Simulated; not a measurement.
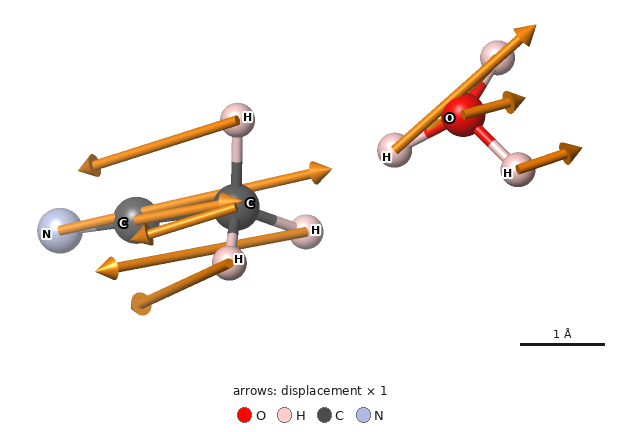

A relaxation of C$_{2}$H$_{6}$NO (charge +1) (coarse preliminary run). The starting structure is drawn; orange arrows show the displacements, at their true length. The two geometries are superimposed by the best rigid fit.

A ball-and-stick model, seen from a free direction.

Level of theory: RKS PBE-D4/def2-SVP.

Input file:
```yaml
crystal:
  periodic: [false, false, false]
  atoms:
    - {symbol: O, position_ang: [0.190000, 0.006300, -2.110200]}
    - {symbol: H, position_ang: [-0.098400, -0.800600, -2.588200]}
    - {symbol: H, position_ang: [-0.032900, -0.016200, -1.118200]}
    - {symbol: H, position_ang: [-0.121500, 0.825200, -2.551700]}
    - {symbol: C, position_ang: [0.115800, -0.162800, 0.914800]}
    - {symbol: C, position_ang: [-0.167000, 0.297600, 2.266100]}
    - {symbol: N, position_ang: [-0.418900, 0.669400, 3.312800]}
    - {symbol: H, position_ang: [0.538200, -1.166000, 0.979400]}
    - {symbol: H, position_ang: [-0.854500, -0.185000, 0.401500]}
    - {symbol: H, position_ang: [0.849100, 0.532100, 0.493700]}
basis:
  gaussian: {orbitals: def2-SVP}
total_charge: 1
hamiltonian: {xc: pbe, dispersion: d4}
relax: {f_tol: 0.03, max_steps: 250}
```

Run as
```bash
dft run in.yaml --threads 4 --pin off --events-out ev --progress --plain --max-ram 9574MiB
```

> What happened in the run?

Over 30 geometry steps the energy falls by 57.5 kcal/mol. The largest force component goes from 3.6 to 0.021 eV/Å. The largest move after the best rigid fit is that of N7, 3.69 Å. Largest moves by element: N 3.69 Å, H 2.87 Å, C 1.47 Å, O 0.88 Å. Some distances before and after: H4–N7 5.874 → 1.190 Å, O1–H4 0.981 → 1.296 Å, O1–H3 1.017 → 0.979 Å, C6–N7 1.139 → 1.162 Å. New bonds form, among them: H4–N7 (5.87 → 1.19 Å). Among the angles between lasting bonds that change: H9–C5–H10 115.2° → 109.3°, H2–O1–H3 113.1° → 107.4°, C6–C5–H9 105.6° → 109.7°. The run took 22 s on 4 threads of Arm Neoverse V1, on a shared host.
